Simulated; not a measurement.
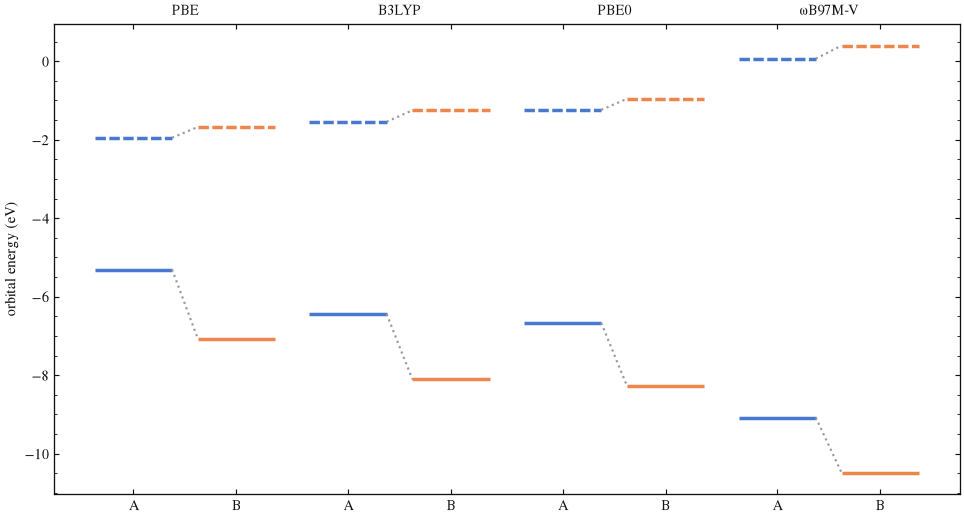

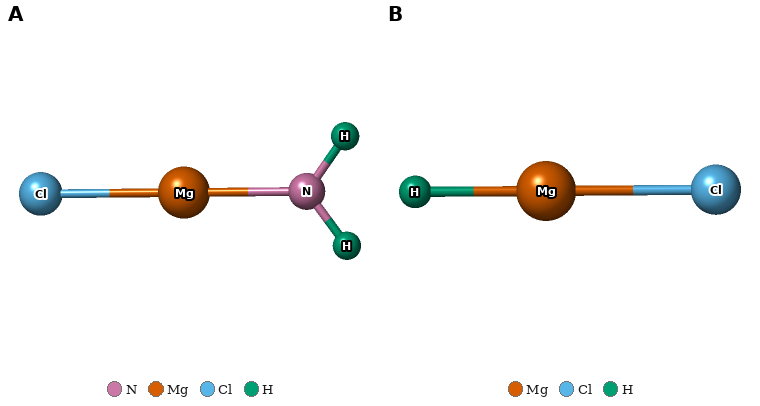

One change: A, MgNH₂Cl (SMILES [NH2][Mg][Cl]), becomes B, MgHCl (SMILES [MgH][Cl]). NH₂ on Mg is replaced by H. HOMO (solid) and LUMO (dashed) computed in def2-TZVPP at PBE0-D4/def2-TZVP geometries, both minima by their frequencies, gas phase. Empty levels above zero depend strongly on the basis.

What does the change do to HOMO and LUMO?

PBE: the HOMO falls by 1.77 eV, the LUMO rises by 0.28 eV, and the separation goes from 3.36 to 5.40 eV. B3LYP: the HOMO falls by 1.66 eV, the LUMO rises by 0.29 eV, and the separation goes from 4.90 to 6.86 eV. PBE0: the HOMO falls by 1.61 eV, the LUMO rises by 0.28 eV, and the separation goes from 5.43 to 7.32 eV. ωB97M-V: the HOMO falls by 1.41 eV, the LUMO rises by 0.34 eV, and the separation goes from 9.14 to 10.89 eV.

Do the functionals agree on the effect?

They agree on the direction for both levels; the HOMO shift lies between −1.77 and −1.41 eV and the LUMO shift between 0.28 and 0.34 eV, while the separations themselves differ by up to 5.8 eV between functionals.
